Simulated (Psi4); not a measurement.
Run report: C2H5AlO, excited-state calculation

- system: C2H5AlO
- method: TDA (PBE0)/def2-SV(P), RKS (Psi4 1.11)

The geometry comes from this level: PBE0-D4/def2-TZVP.

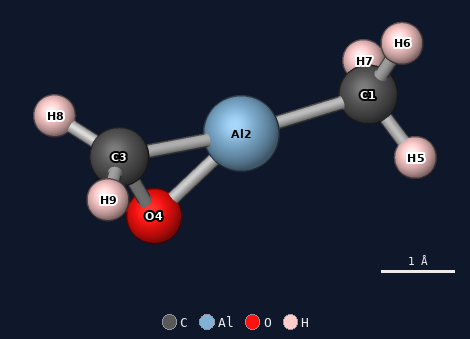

Figure 1. The structure (ball-and-stick view, seen at a tilt; atoms are numbered from 1 in the order of the input). Sticks mark near contacts. Bond lengths as drawn: Al–C 1.88 to 1.93 Å, Al–O 1.71 Å, C–H 1.09 Å and C–O 1.49 Å.

Input file (job.in)
```python
memory 1600 mb

molecule molecule1 {
  0 1
  C     -0.670900     1.320200    -1.081500
  Al     0.051300    -0.076700     0.044200
  C      0.678700    -1.280200     1.349300
  O      0.789300    -1.609500    -0.097900
  H      0.039700     1.575000    -1.872100
  H     -0.900200     2.226000    -0.517500
  H     -1.591200     0.976800    -1.562100
  H      0.038500    -1.980500     1.887700
  H      1.653200    -1.197400     1.832800
  symmetry c1
}

set globals {
  basis                def2-SV(P)
  puream               true
  scf_type             pk
  dft_radial_points    99
  dft_spherical_points 590
  save_jk              true
}

from psi4.driver.procrouting.response.scf_response import tdscf_excitations
e, wfn = energy("pbe0", return_wfn=True)
states = tdscf_excitations(wfn, states=4, tda=True)
```

Machine: 1 thread of Intel Xeon @ 2.60GHz (Ice Lake), 24 GiB of memory available, shared host.

Launch command:
```bash
psi4 job.in job.out -n 1
```

Log
```
Psi4 1.11 release

   => Loading Basis Set <=

    Name: DEF2-SV(P)
    Role: ORBITAL
    Keyword: BASIS

         ---------------------------------------------------------
                                   SCF
                              RKS Reference
                        1 Threads,   1525 MiB Core
         ---------------------------------------------------------

  ==> Geometry <==

    Molecular point group: c1
    Full point group: C1

    Geometry (in Angstrom), charge = 0, multiplicity = 1:

       Center              X                  Y                   Z               Mass
    ------------   -----------------  -----------------  -----------------  -----------------
         C           -0.856090375807     1.677357165432    -1.117704287676    12.000000000000
         AL          -0.133890375807     0.280457165432     0.007995712324    26.981538530000
         C            0.493509624193    -0.923042834568     1.313095712324    12.000000000000
         O            0.604109624193    -1.252342834568    -0.134104287676    15.994914619570
         H           -0.145490375807     1.932157165432    -1.908304287676     1.007825032230
         H           -1.085390375807     2.583157165432    -0.553704287676     1.007825032230
         H           -1.776390375807     1.333957165432    -1.598304287676     1.007825032230
         H           -0.146690375807    -1.623342834568     1.851495712324     1.007825032230
         H            1.468009624193    -0.840242834568     1.796595712324     1.007825032230

  Running in c1 symmetry.

  Rotational constants: A =      0.76194  B =      0.11891  C =      0.10703 [cm^-1]
  Rotational constants: A =  22842.26486  B =   3564.92729  C =   3208.68645 [MHz]
  Nuclear repulsion =  145.500629802387095

  Charge       = 0
  Multiplicity = 1
  Electrons    = 38
  Nalpha       = 19
  Nbeta        = 19

  ==> Algorithm <==

  SCF Algorithm Type is PK.
  DIIS enabled.
  MOM disabled.
  Fractional occupation disabled.
  Guess Type is SAD.
  Energy threshold   = 1.00e-06
  Density threshold  = 1.00e-06
  Integral threshold = 1.00e-12

  ==> Primary Basis <==

  Basis Set: DEF2-SV(P)
    Blend: DEF2-SV(P)
    Number of shells: 36
    Number of basis functions: 70
    Number of Cartesian functions: 74
    Spherical Harmonics?: true
    Max angular momentum: 2

  ==> DFT Potential <==

   => LibXC <=

    Version 7.1.2

   => Composite Functional: PBE0 <=

    PBE0 Hyb-GGA Exchange-Correlation Functional

    Deriv               =              1
    GGA                 =           TRUE
    Meta                =          FALSE

    Exchange Hybrid     =           TRUE
    MP2 Hybrid          =          FALSE

   => Exchange Functionals <=

    0.7500   Perdew, Burke & Ernzerhof

   => Exact (HF) Exchange <=

    0.2500               HF

   => Correlation Functionals <=

    1.0000   Perdew, Burke & Ernzerhof

   => LibXC Density Thresholds  <==

    XC_HYB_GGA_XC_PBEH:  1.00E-15

   => Molecular Quadrature <=

    Radial Scheme          =       TREUTLER
    Pruning Scheme         =           NONE
    Nuclear Scheme         =       TREUTLER

    Blocking Scheme        =         OCTREE
    BS radius alpha        =              1
    Pruning alpha          =              1
    Radial Points          =             99
    Spherical Points       =            590
    Total Points           =         500000
    Total Blocks           =           3554
    Max Points             =            256
    Max Functions          =             69
    Weights Tolerance      =       1.00E-15

  ==> Integral Setup <==

  Using in-core PK algorithm.
   Calculation information:
      Number of atoms:                   9
      Number of AO shells:              36
      Number of primitives:             74
      Number of atomic orbitals:        74
      Number of basis functions:        70

      Integral cutoff                 1.00e-12
      Number of threads:                 1

  Performing in-core PK
  Using 6177710 doubles for integral storage.
  We computed 207017 shell quartets total.
  Whereas there are 222111 unique shell quartets.

  ==> DiskJK: Disk-Based J/K Matrices <==

    J tasked:                  Yes
    K tasked:                  Yes
    wK tasked:                  No
    Memory [MiB]:              362
    Schwarz Cutoff:          1E-12

  Cached 100.0% of DFT collocation blocks in 0.764 [GiB].

  Minimum eigenvalue in the overlap matrix is 9.4574309427E-03.
  Reciprocal condition number of the overlap matrix is 1.8259249553E-03.
    Using symmetric orthogonalization.

  ==> Pre-Iterations <==

  SCF Guess: Superposition of Atomic Densities via on-the-fly atomic UHF (no occupation information).

   -------------------------
    Irrep   Nso     Nmo
   -------------------------
     A         70      70
   -------------------------
    Total      70      70
   -------------------------

  ==> Iterations <==

                        Total Energy        Delta E     RMS |[F,P]|

   @RKS iter SAD:  -395.64703340630052   -3.95647e+02   0.00000e+00
   @RKS iter   1:  -395.89053529176994   -2.43502e-01   1.34132e-02 ADIIS/DIIS
   @RKS iter   2:  -394.87590727977101    1.01463e+00   2.39764e-02 ADIIS/DIIS
   @RKS iter   3:  -396.25714612208213   -1.38124e+00   6.15067e-03 ADIIS/DIIS
   @RKS iter   4:  -396.34241035358724   -8.52642e-02   1.62890e-03 ADIIS/DIIS
   @RKS iter   5:  -396.34781426799657   -5.40391e-03   3.75704e-04 ADIIS/DIIS
   @RKS iter   6:  -396.34818320969026   -3.68942e-04   1.52993e-04 ADIIS/DIIS
   @RKS iter   7:  -396.34823610014786   -5.28905e-05   3.45480e-05 DIIS
   @RKS iter   8:  -396.34823948056362   -3.38042e-06   3.54858e-06 DIIS
   @RKS iter   9:  -396.34823952940297   -4.88394e-08   8.99235e-07 DIIS
  Energy and wave function converged.

  ==> Post-Iterations <==

   Electrons on quadrature grid:
      Ntotal   =   37.9999987458 ; deviation = -1.254e-06

    Orbital Energies [Eh]
    ---------------------

    Doubly Occupied:

       1A    -56.140280     2A    -19.166995     3A    -10.239620
       4A    -10.229896     5A     -4.177812     6A     -2.714262
       7A     -2.709098     8A     -2.706492     9A     -0.965665
      10A     -0.718513    11A     -0.623172    12A     -0.436435
      13A     -0.434082    14A     -0.431511    15A     -0.424765
      16A     -0.392725    17A     -0.337803    18A     -0.269217
      19A     -0.225737

    Virtual:

      20A     -0.016947    21A     -0.013243    22A      0.040724
      23A      0.092234    24A      0.123954    25A      0.126286
      26A      0.128385    27A      0.157926    28A      0.180989
      29A      0.202115    30A      0.273437    31A      0.357005
      32A      0.367104    33A      0.375076    34A      0.417165
      35A      0.434236    36A      0.464901    37A      0.480550
      38A      0.537776    39A      0.556651    40A      0.596223
      41A      0.650272    42A      0.708318    43A      0.709993
      44A      0.711353    45A      0.717612    46A      0.741132
      47A      0.750396    48A      0.789940    49A      0.821464
      50A      0.900729    51A      0.983717    52A      1.102534
      53A      1.131434    54A      1.254725    55A      1.528668
      56A      1.691241    57A      1.735032    58A      1.760069
      59A      1.896149    60A      2.039615    61A      2.095586
      62A      2.144588    63A      2.155620    64A      2.171344
      65A      2.185203    66A      2.769354    67A      2.827501
      68A      2.870797    69A      3.141056    70A      3.319743

    Final Occupation by Irrep:
              A
    DOCC [    19 ]
    NA   [    19 ]
    NB   [    19 ]

  @RKS Final Energy:  -396.34823952940297

   => Energetics <=

    Nuclear Repulsion Energy =            145.5006298023870954
    One-Electron Energy =                -835.6214070750271503
    Two-Electron Energy =                 323.8333800467708556
    DFT Exchange-Correlation Energy =     -30.0608423035338568
    Empirical Dispersion Energy =           0.0000000000000000
    VV10 Nonlocal Energy =                  0.0000000000000000
    Total Energy =                       -396.3482395294029743

Computation Completed

Properties will be evaluated at   0.000000,   0.000000,   0.000000 [a0]

Properties computed using the SCF density matrix

 Multipole Moments:

 ------------------------------------------------------------------------------------
     Multipole            Electronic (a.u.)      Nuclear  (a.u.)        Total (a.u.)
 ------------------------------------------------------------------------------------

 L = 1.  Multiply by 2.5417464519 to convert [e a0] to [Debye]
 Dipole X            :          0.9011292           -1.4534531           -0.5523240
 Dipole Y            :         -1.7803431            2.9078582            1.1275151
 Dipole Z            :          0.2886841           -0.3945048           -0.1058207
 Magnitude           :                                                    1.2599802

 ------------------------------------------------------------------------------------

	total time  =         11 seconds =       0.18 minutes

******************************************************************************************
**********                               WARNING                                **********
**********       The names of excited state variables changed between 1.5       **********
**********     and 1.6. For a quick solution, remove the symmetry specifier     **********
**********   from the variable name. For full details, see 'Notes on Psivars'   **********
**********                        in the documentation.                         **********
******************************************************************************************

         ---------------------------------------------------------
                         TDSCF excitation energies
         ---------------------------------------------------------

  ==> Options <==

     Residual threshold  : 1.0000e-04
     Initial guess       : denominators
     Reference           : RHF
     Solver type         : TDA (Davidson)

  ==> Requested Excitations <==

      4 singlet states with A symmetry

  ==> Seeking the lowest 4 singlet states with A symmetry

                         Generalized Davidson Solver

  ==> Options <==

    Max number of iterations        = 60
    Eigenvector tolerance           = 1.0000e-04
    Max number of expansion vectors = 800

  => Iterations <=
                           Max[D[value]]     Max[|R|]   # vectors
  DavidsonSolver iter   1:   2.15114e-01  7.98844e-02     16
  DavidsonSolver iter   2:   7.22133e-03  1.32497e-02     20
  DavidsonSolver iter   3:   2.06437e-04  3.18381e-03     24
  DavidsonSolver iter   4:   1.26468e-05  4.94101e-04     28
  DavidsonSolver iter   5:   2.19366e-07  7.38855e-05     31      Converged

******************************************************************************************
**********                               WARNING                                **********
**********  Length-gauge rotatory strengths are **NOT** gauge-origin invariant  **********
******************************************************************************************

                                    Excitation Energy         Total Energy        Oscillator Strength             Rotatory Strength
     #   Sym: GS->ES (Trans)        au              eV              au          au (length)    au (velocity)    au (length)    au (velocity)
    ---- -------------------- --------------- --------------- --------------- --------------- --------------- --------------- ---------------
     1        A->A (1 A)       0.15710         4.27496        -396.19114       0.0215          0.0000          0.0015          0.0027
     2        A->A (1 A)       0.17378         4.72874        -396.17446       0.0848          0.0194         -0.0009         -0.0021
     3        A->A (1 A)       0.20056         5.45745        -396.14768       0.0083          0.0015          0.0006          0.0003
     4        A->A (1 A)       0.20915         5.69120        -396.13909       0.0083          0.0580         -0.0008         -0.0004

Contributing excitations
Only contributions with abs(coeff) > 1.00e-01 will be printed:

Excited State    1 (1 A):   0.15710 au   290.02 nm f = 0.0215
  Sums of squares: Xssq =  1.000000e+00
     19a  ->  21a    -0.992684 (98.542%)

Excited State    2 (1 A):   0.17378 au   262.19 nm f = 0.0848
  Sums of squares: Xssq =  1.000000e+00
     17a  ->  20a     0.103761 ( 1.077%)
     19a  ->  20a    -0.950231 (90.294%)
     19a  ->  22a    -0.229511 ( 5.268%)

Excited State    3 (1 A):   0.20056 au   227.18 nm f = 0.0083
  Sums of squares: Xssq =  1.000000e+00
     18a  ->  20a     0.991739 (98.355%)

Excited State    4 (1 A):   0.20915 au   217.85 nm f = 0.0083
  Sums of squares: Xssq =  1.000000e+00
     18a  ->  21a     0.782392 (61.214%)
     19a  ->  22a     0.603212 (36.386%)

******************************************************************************************
**********                               WARNING                                **********
**********       The names of excited state variables changed between 1.5       **********
**********     and 1.6. For a quick solution, remove the symmetry specifier     **********
**********   from the variable name. For full details, see 'Notes on Psivars'   **********
**********                        in the documentation.                         **********
******************************************************************************************

    Psi4 run time: 0:00:33.39
```

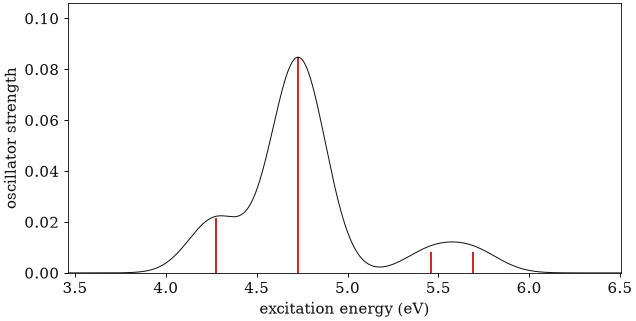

Figure 2. Computed excitations as sticks (degenerate states added up, dark ones marked on the axis), with a Gaussian envelope of 0.35 eV full width at half maximum, scaled to the tallest. Of the 4 states the lowest lies at 4.27 eV (f = 0.021); the strongest line is at 4.73 eV, or 262 nm (f = 0.085).

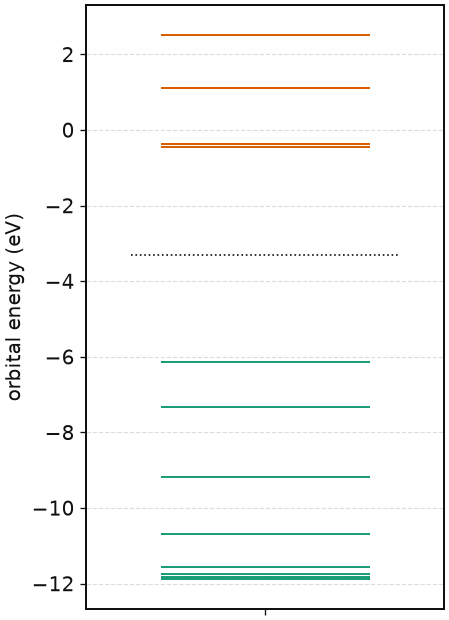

Figure 3. Orbital energies near the frontier; the dotted line parts filled from empty levels, and levels within 0.02 eV of each other stand side by side. Highest filled −6.14 eV, lowest empty −0.46 eV, 5.68 eV apart.

Key numbers

```csv
quantity,value
outcome,converged
total energy,−396.348240 hartree
basis functions,70
HOMO,−6.14 eV
LUMO,−0.46 eV
dipole moment,3.20 D
lowest excitation,4.27 eV
wall time,35 s
peak memory,1.1 GiB
```
